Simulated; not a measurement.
**C₂H₃GaS: geometry optimisation**

The task: find the minimum of C₂H₃GaS nearest to the start.

The runs use an electronic-structure code; RKS B3LYP-D4/def2-SVP.

## (1) The system as given

SMILES `C1=[CH][GaH][S]1`, 7 atoms, charge 0, spin multiplicity 1.

Atoms are counted from 1 here; the program's logs count them from 0.

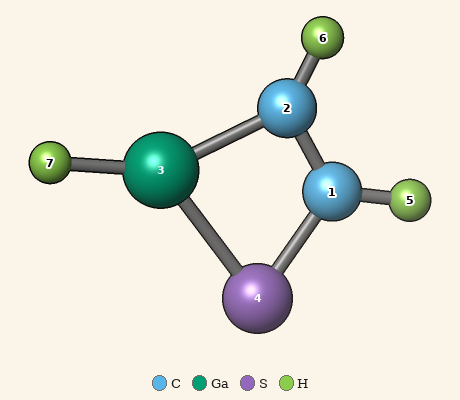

Start geometry, drawn with carbon blue, gallium teal, sulfur purple, hydrogen green; atoms are numbered from 1 in the order of the file.

Geometry (Å):

```xyz
7
charge 0, multiplicity 1
C    -0.9149    0.5211   -0.2799
C     0.0685    0.6160    0.6559
Ga    1.0340   -0.9455   -0.0292
S    -0.7696   -0.8358   -1.4698
H    -1.7912    1.1914   -0.3824
H     0.1194    1.3829    1.4426
H     2.2539   -1.9301    0.0628
```

## (2) Relaxation

input.yaml

```yaml
crystal:
  periodic: [false, false, false]
  atoms:
    - { symbol: C, position_ang: [-0.914882, 0.521149, -0.27986] }
    - { symbol: C, position_ang: [0.068495, 0.616026, 0.655858] }
    - { symbol: Ga, position_ang: [1.033996, -0.945518, -0.029185] }
    - { symbol: S, position_ang: [-0.769591, -0.835761, -1.46979] }
    - { symbol: H, position_ang: [-1.791247, 1.191384, -0.382416] }
    - { symbol: H, position_ang: [0.119358, 1.382858, 1.442633] }
    - { symbol: H, position_ang: [2.253872, -1.930138, 0.062759] }
basis:
  gaussian: { orbitals: def2-SVP }
hamiltonian:
  xc: { name: B3LYP }
  dispersion: d4
output:
  forces: true
relax:
  f_tol: 0.003
  max_steps: 120
```

Command:

```sh
$ dft run input.yaml --threads 1 --pin off --max-ram 2560MiB --backend cpu --events-out ev --progress --plain --runs-dir out
```

The log of the run:

```text
Warning: RAYON_NUM_THREADS=1 ignored (pool sized by the plan → 1); use --threads N
The last accepted step is kept in <dir> (removed where the run ends without a failure and the disk answers)
Engine: dft, aarch64-unknown-linux-gnu
Functional definition: B3LYP
  parameter a0 = 0.2
  parameter ax = 0.72
  parameter ac = 0.81
  exchange = (1 - a0 - ax)*slater_x + ax*b88_x + a0*exact_x
  correlation = (1 - ac)*vwn_rpa_c + ac*lyp_c
1005 factors; integrals over basis functions are off by at most 2.8e-4 eV
mean field evaluation 1: about -65317.9722 eV, gradient 5.5e1 eV
mean field evaluation 2: about -65282.1058 eV, gradient 1.1e2 eV
mean field evaluation 4: about -65325.0393 eV, gradient 1.4e1 eV
mean field evaluation 8: about -65325.5490 eV, gradient 3.2e-1 eV
mean field evaluation 16: about -65325.5494 eV, gradient 7.1e-5 eV
mean field -65325.54935772 eV, -2400.6696596485 hartree, gradient 7.1e-5 eV, S^2 0.000000; 0 other end points of the search recorded, 0 dependent functions left out
the calculation of the forces begins
reference -65325.54958491 eV, -2400.6696679975 hartree; 31, 31 occupied and 62, 62 virtual orbitals, 1005 factors
relax step   1: F+E_penalty+E_count = -65325.85879552 eV  Δ(F+E_penalty+E_count) = +0.000e0 eV  max|allowed force component| = 3.215e-1 eV/Å  Δτ_max = 0.0000 Å  (28 SCF iters, accepted)
these checks for a lower state are left out or cut short: starts, cluster_reference, orbital_swaps, neighbouring_geometries, increment
1005 factors; integrals over basis functions are off by at most 2.7e-4 eV
mean field -65325.55514161 eV, -2400.6698722026 hartree, gradient 1.2e-5 eV, S^2 0.000000; 0 other end points of the search recorded, 0 dependent functions left out
the calculation of the forces begins
reference -65325.55536859 eV, -2400.6698805440 hartree; 31, 31 occupied and 62, 62 virtual orbitals, 1005 factors
relax step   2: F+E_penalty+E_count = -65325.86524455 eV  Δ(F+E_penalty+E_count) = -6.449e-3 eV  max|allowed force component| = 1.180e-1 eV/Å  Δτ_max = 0.0143 Å  (33 SCF iters, accepted)
these checks for a lower state are left out or cut short: starts, cluster_reference, orbital_swaps, neighbouring_geometries, increment
1005 factors; integrals over basis functions are off by at most 2.6e-4 eV
mean field -65325.55561154 eV, -2400.6698894723 hartree, gradient 1.1e-5 eV, S^2 0.000000; 0 other end points of the search recorded, 0 dependent functions left out
the calculation of the forces begins
reference -65325.55583844 eV, -2400.6698978107 hartree; 31, 31 occupied and 62, 62 virtual orbitals, 1005 factors
relax step   3: F+E_penalty+E_count = -65325.86574035 eV  Δ(F+E_penalty+E_count) = -4.958e-4 eV  max|allowed force component| = 3.555e-2 eV/Å  Δτ_max = 0.0042 Å  (27 SCF iters, accepted)
these checks for a lower state are left out or cut short: starts, cluster_reference, orbital_swaps, neighbouring_geometries, increment
1005 factors; integrals over basis functions are off by at most 2.6e-4 eV
mean field evaluation 32: about -65325.5556 eV, gradient 1.7e-1 eV
mean field -65325.55565544 eV, -2400.6698910853 hartree, gradient 1.2e-5 eV, S^2 0.000000; 0 other end points of the search recorded, 0 dependent functions left out
the calculation of the forces begins
reference -65325.55588234 eV, -2400.6698994240 hartree; 31, 31 occupied and 62, 62 virtual orbitals, 1005 factors
relax step   4: F+E_penalty+E_count = -65325.86578908 eV  Δ(F+E_penalty+E_count) = -4.873e-5 eV  max|allowed force component| = 2.575e-2 eV/Å  Δτ_max = 0.0022 Å  (26 SCF iters, accepted)
these checks for a lower state are left out or cut short: starts, cluster_reference, orbital_swaps, neighbouring_geometries, increment
1005 factors; integrals over basis functions are off by at most 2.6e-4 eV
mean field -65325.55568353 eV, -2400.6698921178 hartree, gradient 1.0e-5 eV, S^2 0.000000; 0 other end points of the search recorded, 0 dependent functions left out
the calculation of the forces begins
reference -65325.55591046 eV, -2400.6699004571 hartree; 31, 31 occupied and 62, 62 virtual orbitals, 1005 factors
relax step   5: F+E_penalty+E_count = -65325.86582107 eV  Δ(F+E_penalty+E_count) = -3.199e-5 eV  max|allowed force component| = 9.677e-3 eV/Å  Δτ_max = 0.0022 Å  (26 SCF iters, accepted)
these checks for a lower state are left out or cut short: starts, cluster_reference, orbital_swaps, neighbouring_geometries, increment
1005 factors; integrals over basis functions are off by at most 2.6e-4 eV
mean field -65325.55568598 eV, -2400.6698922076 hartree, gradient 2.7e-5 eV, S^2 0.000000; 0 other end points of the search recorded, 0 dependent functions left out
the calculation of the forces begins
reference -65325.55591290 eV, -2400.6699005469 hartree; 31, 31 occupied and 62, 62 virtual orbitals, 1005 factors
relax step   6: F+E_penalty+E_count = -65325.86582882 eV  Δ(F+E_penalty+E_count) = -7.746e-6 eV  max|allowed force component| = 3.886e-3 eV/Å  Δτ_max = 0.0005 Å  (22 SCF iters, accepted)
these checks for a lower state are left out or cut short: starts, cluster_reference, orbital_swaps, neighbouring_geometries, increment
1005 factors; integrals over basis functions are off by at most 2.6e-4 eV
mean field -65325.55568486 eV, -2400.6698921667 hartree, gradient 2.1e-5 eV, S^2 0.000000; 0 other end points of the search recorded, 0 dependent functions left out
the calculation of the forces begins
reference -65325.55591179 eV, -2400.6699005061 hartree; 31, 31 occupied and 62, 62 virtual orbitals, 1005 factors
relax step   7: F+E_penalty+E_count = -65325.86583042 eV  Δ(F+E_penalty+E_count) = -1.608e-6 eV  max|allowed force component| = 2.716e-3 eV/Å  Δτ_max = 0.0003 Å  (20 SCF iters, accepted)
1005 factors; integrals over basis functions are off by at most 2.6e-4 eV
mean field evaluation 64: about -65325.5557 eV, gradient 4.9e-3 eV
mean field -65325.55568486 eV, -2400.6698921667 hartree, gradient 2.1e-5 eV, S^2 0.000000; 1 other end points of the search recorded, 0 dependent functions left out
the calculation of the forces begins
reference -65325.55591179 eV, -2400.6699005061 hartree; 31, 31 occupied and 62, 62 virtual orbitals, 1005 factors
Total energy: -65325.86605735 eV, -2400.6812981453 hartree
Atom 0 at    -0.916316     0.526383    -0.275885 Å, force     0.001033     0.002716     0.002546 eV/Å
Atom 1 at     0.064794     0.611483     0.648056 Å, force     0.000229    -0.000617     0.000166 eV/Å
Atom 2 at     1.033448    -0.949976    -0.034127 Å, force     0.000553    -0.000926    -0.000479 eV/Å
Atom 3 at    -0.766813    -0.834955    -1.467069 Å, force    -0.000993    -0.000056    -0.000635 eV/Å
Atom 4 at    -1.783419     1.194717    -0.372007 Å, force    -0.000535    -0.001511    -0.001609 eV/Å
Atom 5 at     0.116854     1.372184     1.429978 Å, force    -0.000308     0.000119    -0.000232 eV/Å
Atom 6 at     2.251454    -1.919835     0.071052 Å, force     0.000020     0.000275     0.000244 eV/Å
Dipole moment:     0.273337     0.058997     0.291668 e Å
```

Run time: 30 s. Hardware: 1 thread of Arm Neoverse V2, shared host; peak memory 0.2 GiB.

Step by step:

```csv
step,energy from step 1 (eV),largest force component (eV/Å)
1,0.0000,0.3215
2,-0.0064,0.1180
3,-0.0069,0.0356
4,-0.0070,0.0258
5,-0.0070,0.0097
6,-0.0070,0.0039
7,-0.0070,0.0027
```

Bond lengths before and after, largest changes first:

```csv
bond,before (Å),after (Å),change (Å)
C1–C2,1.361,1.350,-0.010
Ga3–H7,1.570,1.561,-0.010
C1–H5,1.108,1.099,-0.009
C2–H6,1.100,1.092,-0.008
Ga3–S4,2.311,2.304,-0.007
C1–S4,1.811,1.815,+0.004
C2–Ga3,1.960,1.960,+0.000
```

## (3) Results

```
             quantity      value
        energy gained  0.0070 eV
root mean square move    0.011 Å
        dipole moment     1.94 D
```

In words: Bond lengths: C1–C2 1.350 Å, C1–S4 1.815 Å, C1–H5 1.099 Å, C2–Ga3 1.960 Å, C2–H6 1.092 Å, Ga3–S4 2.304 Å, Ga3–H7 1.561 Å. Angles: C2–C1–S4 115.9°, C2–C1–H5 126.5°, S4–C1–H5 117.6°, C1–C2–Ga3 94.1°, C1–C2–H6 124.6°, Ga3–C2–H6 141.3°, C2–Ga3–S4 77.9°, C2–Ga3–H7 149.0°, S4–Ga3–H7 133.1°, C1–S4–Ga3 72.2°. No frequencies were computed here.
